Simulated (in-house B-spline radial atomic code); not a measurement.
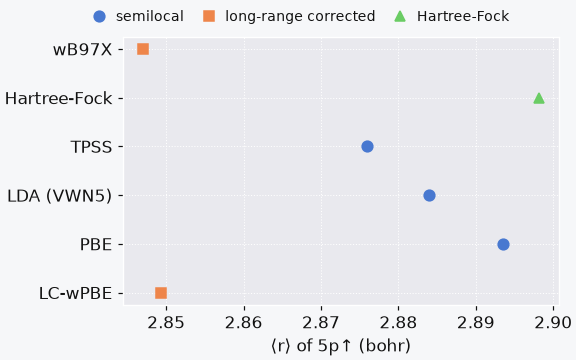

A free Sb atom in the configuration [Kr] 4d10 5s2 5p3 (high spin). All runs are non-relativistic, spin-polarised and spherical, computed with an in-house B-spline radial code. Hartree-Fock is the average over the configuration. The plot shows the mean radius (bohr) of the 5p up orbital by 6 methods.

**Rank the methods.**

The most compact is wB97X (2.847) and the most diffuse Hartree-Fock (2.898), a spread of 1.8 %. In order (bohr): wB97X (2.847), LC-wPBE (2.849), TPSS (2.876), LDA (VWN5) (2.884), PBE (2.893), Hartree-Fock (2.898).

Time and hardware: 6 timed runs behind this took 0.12 to 0.96 s of wall time each (median 0.24 s), on one thread (processor not recorded).
